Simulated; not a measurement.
## Geometry relaxation, with input and output: Ge4Si4CO (part 1 of 2)

The run: geometry relaxation of Ge4Si4CO (slab, 10 atoms in the cell). Method and program: DFT PBE+D3(BJ), scalar-relativistic, plane waves, PAW, PAW set soft_1, no spin polarisation.

The input holds or restrains some coordinates. Forces given for the steps count only the free coordinates. Figures and captions count atoms from 1; the log counts them from 0 in places.

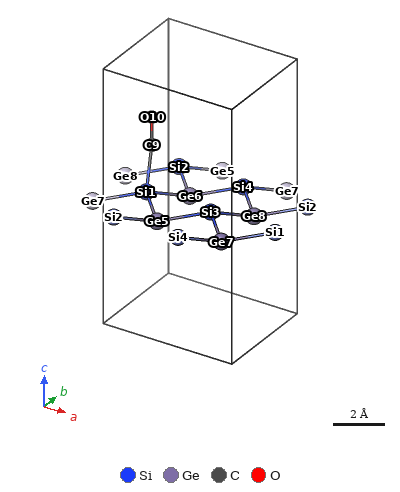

Figure 1. The structure as given in the input (ball-and-stick view of the cell of the calculation, with the vacuum cut short, seen slightly off an axis; neighbours outside the cell are drawn fainter; atoms are numbered from 1 in the order of the input). An atom can appear more than once, as a periodic image. Near neighbours in the periodic cell (some may lie outside the picture): Si has 1 C at 1.88 Å and 3 Ge at 2.34 Å; Si has 3 Ge at 2.34 Å; Ge has 3 Si at 2.34 Å; C has 1 O at 1.15 Å and 1 Si at 1.88 Å; O has 1 C at 1.15 Å.

Summary

```tsv
quantity	value
outcome	converged under the restraints of the input
electrons treated	82
free energy	−20536.3533 eV
work function, top face	4.52 eV
work function, bottom face	4.62 eV
Fermi energy	−2.086 eV
gap on the k-point mesh	0.17 eV
final volume	917.90 Å³
work function (upper face)	4.52 eV
largest force (length of the vector) at the end, held atoms and coordinates included	1.024 eV/Å
hardware	1 thread of Arm Neoverse N1, 98 GiB of memory available, shared host
wall time	12 min
peak memory	1.2 GiB
```

Input
```yaml
crystal:
  lattice:
    - [7.8413033376, -1.0e-10, 0.0]
    - [-3.9206516688, 6.7907678892, 0.0]
    - [0.0, 0.0, 17.2380094426]
  atoms:
    - { symbol: Si, position: [0.1666666667, 0.3333333333, 0.2661565686] }
    - { symbol: Si, position: [0.1666666667, 0.8333333333, 0.2661565686] }
    - { symbol: Si, position: [0.6666666667, 0.3333333333, 0.2661565686] }
    - { symbol: Si, position: [0.6666666667, 0.8333333333, 0.2661565686] }
    - { symbol: Ge, position: [0.3333333333, 0.1666666667, 0.2320453538] }
    - { symbol: Ge, position: [0.3333333333, 0.6666666667, 0.2320453538] }
    - { symbol: Ge, position: [0.8333333333, 0.1666666667, 0.2320453538] }
    - { symbol: Ge, position: [0.8333333333, 0.6666666667, 0.2320453538] }
    - { symbol: C, position: [0.1666666667, 0.4166666667, 0.3682973391] }
    - { symbol: O, position: [0.1666666667, 0.4166666667, 0.4350103783] }
basis:
  ecutwfc: 420
kpoints:
  mp_grid: { grid: [6, 6, 1] }
hamiltonian:
  xc: pbe
  pseudopotentials: { kind: paw, paw: { folder: soft_1 } }
  dispersion: d3bj
scf:
  occupations: { method: gaussian, width: 0.1 }
output:
  forces: true
  eigenvalues: true
relax:
  adjacent_minimum: "off"
  f_tol: 0.025
  max_steps: 16
  constraints: [{ sites: [0, 1, 2, 3, 4, 5, 6, 7] }, { sites: [8, 9], fix: xy }]
efield:
  axis: 3
  dipole_correction: true
  ramp_width: 0.04
```

Command:
```bash
dft run input.yaml --threads 1 --pin off --max-ram 3072MiB --backend cpu --events-out ev --progress --plain --runs-dir out
```

What the program printed
```
Engine: dft, aarch64-unknown-linux-gnu
Pseudopotentials: kind: paw
Pseudopotential: Si, paw, valence charge 4, recommended cutoff 420 eV (normal), [file]
Pseudopotential: Ge, paw, valence charge 14, recommended cutoff 420 eV (normal), [file]
Pseudopotential: C, paw, valence charge 4, recommended cutoff 420 eV (normal), [file]
Pseudopotential: O, paw, valence charge 6, recommended cutoff 420 eV (normal), [file]
Functional definition: PBE
  parameter kappa = 0.804
  parameter beta = 0.06672455060314922
  exchange = pbe_x(kappa = kappa, mu = beta*pi^2/3)
  correlation = pbe_c(beta = beta)
Crystal: 10 atoms, lattice volume = 917.898 Å³
Basis set: ecut = 420 eV, 17871 PW (Γ), exchange–correlation on 108×108×240 points (8 copies of the dense FFT grid, shifted against one another)
Bands: 51, of which v1, the nominal top of the filled ones, is band 41 counted from 1 (40 counted from 0)
Symmetry: 1 space group operations
Space group: P1 (ITA 1), of the structure as read, at distance tolerance 9.7e-5 Å
k-points: 20 of 36 (time reversal used)
Non-local potential: Si, projectors of the file, l = 0: 2, l = 1: 2, l = 2: 1
Non-local potential: Ge, projectors of the file, l = 0: 2, l = 1: 2, l = 2: 3, l = 3: 1
Non-local potential: C, projectors of the file, l = 0: 2, l = 1: 2, l = 2: 1
Non-local potential: O, projectors of the file, l = 0: 2, l = 1: 2, l = 2: 1
PAW form: soft (Blöchl's): semilocal exchange-correlation on the pseudo side does not see the compensation charge
PAW one-centre angular grid: Si, 110 points (default); XC on 64 Gauss nodes
PAW one-centre angular grid: Ge, 590 points (default); XC on 64 Gauss nodes
PAW one-centre angular grid: C, 110 points (default); XC on 64 Gauss nodes
PAW one-centre angular grid: O, 110 points (default); XC on 64 Gauss nodes
Initial density: superposition of atomic densities (neutral atoms: chi_scale 0, normalization atom)
Initial wavefunctions: pseudopotential atomic-orbital guess
Functional: x = pbe(κ = 0.804, μ = 0.2195149727645171), c = pbe(β = 0.06672455060314922)
SCF iter   1: F=—  HF=-20537.810545 eV  |F-HF|=—  |Δ(HF+E_count)|=         —  Δρ=2.54e-2  dr2=5.30e0  ethr=3.10e-3  p=0.000 e·Å  D=5.68e-8 V/Å  ΔV_dip=-0.00 eV  dr2_dipole=1.71e-2  V_vac-E_F(+/−)=5.82/5.82 eV  ⟨swp⟩=13.8  Hψ=5766  notcnv=0
efield: sawtooth ramp at fractional position 0.8135 (placed from the atoms, in the widest stretch of the axis that holds none; the zero of the levels goes with the place), width 0.0400; the density the first Hamiltonian is built on has a dipole p = 0.000 e·Å; the dipole correction subtracts the counter field D = 5.68e-8 V/Å, which shifts the + side's vacuum level by -0.00 eV against the − side's; the planar-averaged density in the ramp window peaks in size at 1.1e-6 e/Å³
preconditioner: auto → LDOS  [insulator: Δε(μ)=0.135 eV  Ē_g=8.022 eV  σ=0.100 eV  W_gap=0.66  n_scr=94 (ndim 8)  ℏωp=7.8 eV  f_vac=0.672  D(μ)=1.43/eV (n_scr^D=2)  ε∞_Penn≈1.9  β→1.0]
SCF iter   2: F=—  HF=-20536.623704 eV  |F-HF|=—  |Δ(HF+E_count)|=    1.19e0  Δρ=1.22e-2  dr2=1.13e0  ethr=3.10e-3  p=0.134 e·Å  D=2.65e-2 V/Å  ΔV_dip=-0.46 eV  dr2_dipole=7.30e-4  V_vac-E_F(+/−)=3.92/4.37 eV  ⟨swp⟩=4.2  Hψ=2011  notcnv=0  defer=51
preconditioner: auto → Resta (q_TF=auto, 1.824 Å⁻¹)  ε∞=2.0  [insulator: Δε(μ)=0.200 eV  Ē_g=7.657 eV  σ=0.100 eV  W_gap=0.84  n_scr=94 (ndim 8)  ℏωp=7.8 eV  f_vac=0.697  D(μ)=0.57/eV (n_scr^D=0)  ε∞_Penn≈2.0  vacuum switching on, ρ_ref=4.3e-3 e/Å³  β→0.5]
SCF iter   3: F=—  HF=-20536.359254 eV  |F-HF|=—  |Δ(HF+E_count)|=   2.64e-1  Δρ=3.56e-3  dr2=1.48e-1  ethr=1.38e-3  p=0.082 e·Å  D=1.62e-2 V/Å  ΔV_dip=-0.28 eV  dr2_dipole=1.21e-2  V_vac-E_F(+/−)=4.46/4.74 eV  ⟨swp⟩=3.1  Hψ=2296  notcnv=0  defer=47
SCF iter   4: F=—  HF=-20536.351296 eV  |F-HF|=—  |Δ(HF+E_count)|=   7.96e-3  Δρ=2.22e-3  dr2=7.17e-2  ethr=1.80e-4  p=-0.004 e·Å  D=-7.10e-4 V/Å  ΔV_dip=0.01 eV  dr2_dipole=1.10e-2  V_vac-E_F(+/−)=4.58/4.57 eV  ⟨swp⟩=2.5  Hψ=1968  notcnv=0  defer=47
SCF iter   5: F=—  HF=-20536.346672 eV  |F-HF|=—  |Δ(HF+E_count)|=   4.62e-3  Δρ=1.21e-3  dr2=1.25e-2  ethr=8.75e-5  p=0.033 e·Å  D=6.54e-3 V/Å  ΔV_dip=-0.11 eV  dr2_dipole=8.06e-6  V_vac-E_F(+/−)=4.52/4.64 eV  ⟨swp⟩=1.6  Hψ=1191  notcnv=0  defer=47
SCF iter   6: F=—  HF=-20536.345574 eV  |F-HF|=—  |Δ(HF+E_count)|=   1.10e-3  Δρ=3.25e-4  dr2=1.01e-3  ethr=1.52e-5  p=0.029 e·Å  D=5.78e-3 V/Å  ΔV_dip=-0.10 eV  dr2_dipole=2.28e-6  V_vac-E_F(+/−)=4.53/4.62 eV  ⟨swp⟩=2.0  Hψ=1663  notcnv=0  defer=47
SCF iter   7: F=—  HF=-20536.345860 eV  |F-HF|=—  |Δ(HF+E_count)|=   2.86e-4  Δρ=1.20e-4  dr2=1.24e-4  ethr=1.23e-6  p=0.028 e·Å  D=5.51e-3 V/Å  ΔV_dip=-0.10 eV  dr2_dipole=3.66e-8  V_vac-E_F(+/−)=4.53/4.62 eV  ⟨swp⟩=2.0  Hψ=1269  notcnv=0  defer=47
SCF iter   8: F=-20536.345938 eV  HF=-20536.345937 eV  |F-HF|=3.77e-7  |Δ(HF+E_count)|=   7.69e-5  Δρ=2.93e-5  dr2=1.33e-5  ethr=1.91e-8  p=0.027 e·Å  D=5.41e-3 V/Å  ΔV_dip=-0.09 eV  dr2_dipole=5.23e-8  V_vac-E_F(+/−)=4.53/4.62 eV  ⟨swp⟩=17.8  Hψ=6805  notcnv=0
SCF 1 converged in 8 iterations: F = -20536.345938 eV  dr2 = 1.33e-5
  greatest PAW one-centre occupation: 0.998 electrons in one spin orbital (limit 2), on the Ge atom at site 5 (counted from 0), in its partial waves of l = 2
relax step   1: F+E_penalty+E_count = -20536.34593758 eV  Δ(F+E_penalty+E_count) = +0.000e0 eV  max|allowed force component| = 7.973e-1 eV/Å  Δτ_max = 0.0000 Å  (8 SCF iters, dr2 threshold 1.56e-5 eV, accepted)
Initial density: handed on by an earlier stage of this run
Initial wavefunctions: those handed on with the density
iter 1 solved again at ethr=3.39e-6 eV; its pass at ethr=3.10e-3 eV (dr2=2.78e-3 eV) is discarded
SCF iter   1: F=—  HF=-20536.351923 eV  |F-HF|=—  |Δ(HF+E_count)|=         —  Δρ=7.88e-4  dr2=2.64e-3  ethr=3.39e-6  p=0.027 e·Å  D=5.41e-3 V/Å  ΔV_dip=-0.09 eV  dr2_dipole=3.13e-6  V_vac-E_F(+/−)=4.53/4.62 eV  ⟨swp⟩=2.0  Hψ=3254  notcnv=0  defer=34
efield: sawtooth ramp at fractional position 0.8135 (handed on by an earlier solve), width 0.0400; the density the first Hamiltonian is built on has a dipole p = 0.027 e·Å; the dipole correction subtracts the counter field D = 5.41e-3 V/Å, which shifts the + side's vacuum level by -0.09 eV against the − side's; the planar-averaged density in the ramp window peaks in size at 1.1e-6 e/Å³
preconditioner: auto → LDOS  [insulator: Δε(μ)=0.164 eV  Ē_g=7.745 eV  σ=0.100 eV  W_gap=0.75  n_scr=94 (ndim 8)  ℏωp=7.8 eV  f_vac=0.694  D(μ)=0.85/eV (n_scr^D=2)  ε∞_Penn≈2.0  β→1.0]
SCF iter   2: F=—  HF=-20536.351548 eV  |F-HF|=—  |Δ(HF+E_count)|=   3.76e-4  Δρ=2.77e-4  dr2=1.10e-3  ethr=3.22e-6  p=0.018 e·Å  D=3.53e-3 V/Å  ΔV_dip=-0.06 eV  dr2_dipole=7.59e-7  V_vac-E_F(+/−)=4.56/4.62 eV  ⟨swp⟩=2.1  Hψ=1798  notcnv=0  defer=34
SCF iter   3: F=—  HF=-20536.351321 eV  |F-HF|=—  |Δ(HF+E_count)|=   2.27e-4  Δρ=5.25e-5  dr2=4.16e-5  ethr=1.34e-6  p=0.022 e·Å  D=4.32e-3 V/Å  ΔV_dip=-0.07 eV  dr2_dipole=9.07e-7  V_vac-E_F(+/−)=4.55/4.62 eV  ⟨swp⟩=2.0  Hψ=1794  notcnv=0  defer=34
SCF iter   4: F=-20536.351310 eV  HF=-20536.351321 eV  |F-HF|=1.13e-5  |Δ(HF+E_count)|=   3.64e-7  Δρ=1.91e-5  dr2=1.39e-5  ethr=4.85e-8  p=0.021 e·Å  D=4.22e-3 V/Å  ΔV_dip=-0.07 eV  dr2_dipole=3.67e-7  V_vac-E_F(+/−)=4.55/4.62 eV  ⟨swp⟩=13.7  Hψ=4672  notcnv=0
SCF 2 converged in 4 iterations: F = -20536.351310 eV  dr2 = 1.39e-5
relax step   2: F+E_penalty+E_count = -20536.35131014 eV  Δ(F+E_penalty+E_count) = -5.373e-3 eV  max|allowed force component| = 1.004e-1 eV/Å  Δτ_max = 0.0169 Å  (4 SCF iters, dr2 threshold 3.97e-5 eV, accepted)
SCF iter   1: F=—  HF=-20536.353590 eV  |F-HF|=—  |Δ(HF+E_count)|=         —  Δρ=8.52e-4  dr2=3.49e-3  ethr=3.58e-5  p=0.021 e·Å  D=4.22e-3 V/Å  ΔV_dip=-0.07 eV  dr2_dipole=1.47e-4  V_vac-E_F(+/−)=4.54/4.61 eV  ⟨swp⟩=2.0  Hψ=2305  notcnv=0  defer=42
efield: sawtooth ramp at fractional position 0.8135 (handed on by an earlier solve), width 0.0400; the density the first Hamiltonian is built on has a dipole p = 0.021 e·Å; the dipole correction subtracts the counter field D = 4.22e-3 V/Å, which shifts the + side's vacuum level by -0.07 eV against the − side's; the planar-averaged density in the ramp window peaks in size at 1.1e-6 e/Å³
preconditioner: auto → LDOS  [insulator: Δε(μ)=0.170 eV  Ē_g=7.740 eV  σ=0.100 eV  W_gap=0.76  n_scr=94 (ndim 8)  ℏωp=7.8 eV  f_vac=0.693  D(μ)=0.80/eV (n_scr^D=2)  ε∞_Penn≈2.0  β→1.0]
SCF iter   2: F=—  HF=-20536.353118 eV  |F-HF|=—  |Δ(HF+E_count)|=   4.72e-4  Δρ=2.40e-4  dr2=1.44e-3  ethr=4.26e-6  p=0.028 e·Å  D=5.52e-3 V/Å  ΔV_dip=-0.10 eV  dr2_dipole=1.39e-4  V_vac-E_F(+/−)=4.53/4.63 eV  ⟨swp⟩=2.0  Hψ=2000  notcnv=0  defer=42
SCF iter   3: F=—  HF=-20536.352944 eV  |F-HF|=—  |Δ(HF+E_count)|=   1.74e-4  Δρ=6.07e-5  dr2=1.27e-4  ethr=1.76e-6  p=0.023 e·Å  D=4.49e-3 V/Å  ΔV_dip=-0.08 eV  dr2_dipole=2.33e-5  V_vac-E_F(+/−)=4.54/4.62 eV  ⟨swp⟩=2.0  Hψ=1794  notcnv=0  defer=42
SCF iter   4: F=—  HF=-20536.353015 eV  |F-HF|=—  |Δ(HF+E_count)|=   7.07e-5  Δρ=1.93e-5  dr2=9.61e-6  ethr=1.55e-7  p=0.025 e·Å  D=4.98e-3 V/Å  ΔV_dip=-0.09 eV  dr2_dipole=1.34e-6  V_vac-E_F(+/−)=4.54/4.62 eV  ⟨swp⟩=2.0  Hψ=1184  notcnv=0  defer=42
SCF iter   5: F=-20536.353015 eV  HF=-20536.353015 eV  |F-HF|=6.94e-8  |Δ(HF+E_count)|=   9.37e-8  Δρ=4.53e-6  dr2=4.01e-7  ethr=7.68e-10  p=0.025 e·Å  D=4.90e-3 V/Å  ΔV_dip=-0.08 eV  dr2_dipole=5.04e-8  V_vac-E_F(+/−)=4.54/4.62 eV  ⟨swp⟩=13.1  Hψ=5634  notcnv=0
SCF 3 converged in 5 iterations: F = -20536.353015 eV  dr2 = 4.01e-7
relax step   3: F+E_penalty+E_count = -20536.35301478 eV  Δ(F+E_penalty+E_count) = -1.705e-3 eV  max|allowed force component| = 1.337e-1 eV/Å  Δτ_max = 0.0151 Å  (5 SCF iters, dr2 threshold 6.30e-7 eV, accepted)
SCF iter   1: F=—  HF=-20536.353477 eV  |F-HF|=—  |Δ(HF+E_count)|=         —  Δρ=4.79e-4  dr2=1.21e-3  ethr=1.22e-5  p=0.025 e·Å  D=4.90e-3 V/Å  ΔV_dip=-0.08 eV  dr2_dipole=7.66e-5  V_vac-E_F(+/−)=4.53/4.62 eV  ⟨swp⟩=2.2  Hψ=2218  notcnv=0  defer=23
efield: sawtooth ramp at fractional position 0.8135 (handed on by an earlier solve), width 0.0400; the density the first Hamiltonian is built on has a dipole p = 0.025 e·Å; the dipole correction subtracts the counter field D = 4.90e-3 V/Å, which shifts the + side's vacuum level by -0.08 eV against the − side's; the planar-averaged density in the ramp window peaks in size at 9.9e-7 e/Å³
SCF iter   2: F=—  HF=-20536.353295 eV  |F-HF|=—  |Δ(HF+E_count)|=   1.82e-4  Δρ=1.30e-4  dr2=4.86e-4  ethr=1.48e-6  p=0.031 e·Å  D=6.17e-3 V/Å  ΔV_dip=-0.11 eV  dr2_dipole=5.82e-5  V_vac-E_F(+/−)=4.52/4.63 eV  ⟨swp⟩=2.0  Hψ=2000  notcnv=0  defer=23
SCF iter   3: F=—  HF=-20536.353339 eV  |F-HF|=—  |Δ(HF+E_count)|=   4.35e-5  Δρ=3.56e-5  dr2=5.00e-5  ethr=5.93e-7  p=0.027 e·Å  D=5.38e-3 V/Å  ΔV_dip=-0.09 eV  dr2_dipole=8.65e-6  V_vac-E_F(+/−)=4.53/4.62 eV  ⟨swp⟩=2.0  Hψ=1794  notcnv=0  defer=23
SCF iter   4: F=—  HF=-20536.353332 eV  |F-HF|=—  |Δ(HF+E_count)|=   6.23e-6  Δρ=1.02e-5  dr2=1.65e-6  ethr=6.10e-8  p=0.029 e·Å  D=5.65e-3 V/Å  ΔV_dip=-0.10 eV  dr2_dipole=1.37e-7  V_vac-E_F(+/−)=4.52/4.62 eV  ⟨swp⟩=2.0  Hψ=1183  notcnv=0  defer=23
SCF iter   5: F=-20536.353333 eV  HF=-20536.353333 eV  |F-HF|=1.16e-7  |Δ(HF+E_count)|=   5.60e-7  Δρ=2.24e-6  dr2=7.53e-8  ethr=1.36e-9  p=0.029 e·Å  D=5.62e-3 V/Å  ΔV_dip=-0.10 eV  dr2_dipole=6.23e-9  V_vac-E_F(+/−)=4.52/4.62 eV  ⟨swp⟩=13.4  Hψ=4695  notcnv=0
SCF 4 converged in 5 iterations: F = -20536.353333 eV  dr2 = 7.53e-8
relax step   4: F+E_penalty+E_count = -20536.35333298 eV  Δ(F+E_penalty+E_count) = -3.182e-4 eV  max|allowed force component| = 2.126e-2 eV/Å  Δτ_max = 0.0083 Å  (5 SCF iters, dr2 threshold 1.12e-6 eV, accepted)
iter 1 solved again at ethr=1.09e-10 eV; its pass at ethr=3.10e-3 eV (dr2=8.97e-8 eV) is discarded
SCF iter   1: F=—  HF=-20536.353315 eV  |F-HF|=—  |Δ(HF+E_count)|=         —  Δρ=2.40e-6  dr2=8.95e-8  ethr=1.09e-10  p=0.029 e·Å  D=5.62e-3 V/Å  ΔV_dip=-0.10 eV  dr2_dipole=7.49e-9  V_vac-E_F(+/−)=4.52/4.62 eV  ⟨swp⟩=1.0  Hψ=2520  notcnv=0
efield: sawtooth ramp at fractional position 0.8135 (handed on by an earlier solve), width 0.0400; the density the first Hamiltonian is built on has a dipole p = 0.029 e·Å; the dipole correction subtracts the counter field D = 5.62e-3 V/Å, which shifts the + side's vacuum level by -0.10 eV against the − side's; the planar-averaged density in the ramp window peaks in size at 9.8e-7 e/Å³
preconditioner: auto → LDOS  [insulator: Δε(μ)=0.168 eV  Ē_g=7.740 eV  σ=0.100 eV  W_gap=0.76  n_scr=94 (ndim 8)  ℏωp=7.8 eV  f_vac=0.693  D(μ)=0.83/eV (n_scr^D=2)  ε∞_Penn≈2.0  β→1.0]
SCF iter   2: F=—  HF=-20536.353333 eV  |F-HF|=—  |Δ(HF+E_count)|=   1.84e-5  Δρ=1.90e-6  dr2=1.30e-7  ethr=1.09e-10  p=0.028 e·Å  D=5.61e-3 V/Å  ΔV_dip=-0.10 eV  dr2_dipole=1.69e-8  V_vac-E_F(+/−)=4.52/4.62 eV  ⟨swp⟩=6.7  Hψ=4065  notcnv=0
SCF iter   3: F=-20536.353333 eV  HF=-20536.353333 eV  |F-HF|=1.15e-9  |Δ(HF+E_count)|=   3.57e-9  Δρ=4.36e-7  dr2=4.82e-9  ethr=1.09e-10  p=0.028 e·Å  D=5.62e-3 V/Å  ΔV_dip=-0.10 eV  dr2_dipole=6.07e-10  V_vac-E_F(+/−)=4.52/4.62 eV  ⟨swp⟩=4.0  Hψ=4057  notcnv=0
SCF 5 converged in 3 iterations: F = -20536.353333 eV  dr2 = 4.82e-9
relax step   5: F+E_penalty+E_count = -20536.35333302 eV  Δ(F+E_penalty+E_count) = -4.462e-8 eV  max|allowed force component| = 2.122e-2 eV/Å  Δτ_max = 0.0000 Å  (3 SCF iters, accepted)
```
